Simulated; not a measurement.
# Atoms in CdCl₂

CdCl₂, cubic, space group Fm3̄m (No. 225); a = 6.369 Å. Cell and atoms were relaxed with LDA.

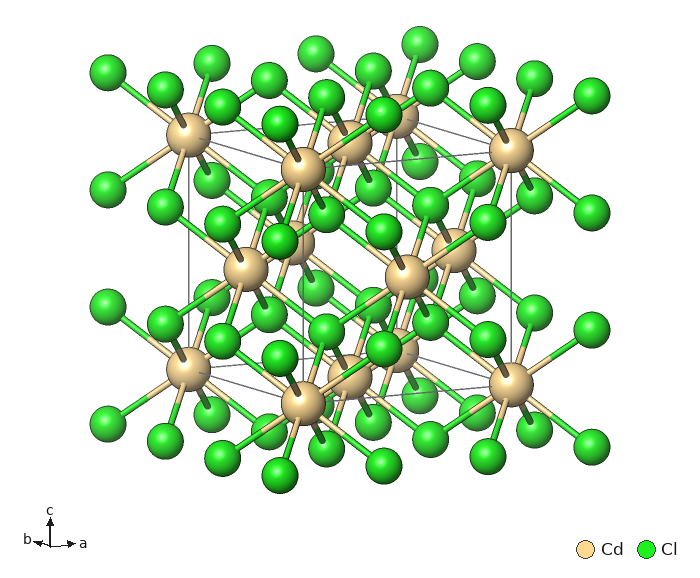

Thin lines mark the conventional cell. Atoms beyond the cell are drawn where they complete the neighbours of those inside.

Each Cd has eight Cl neighbours, 2.76 Å away, at the corners of a regular cube. The CdCl₈ cubes share edges with one another. Each Cl is bound to four Cd. Taken together, the bonds run through the whole crystal in three dimensions.

With 4 formula units in a cell of 258.3 Å³ the density is 4.71 g/cm³. The structure was constructed for the calculation and doesn't come from an experiment.

Cost of the run (cell relaxation, LDA, CdCl2, 3 atoms, k-mesh 8×8×8, cutoff 420 eV): 1.4 s of wall time on 4 threads of Intel Xeon Platinum 8488C (Sapphire Rapids), shared host.
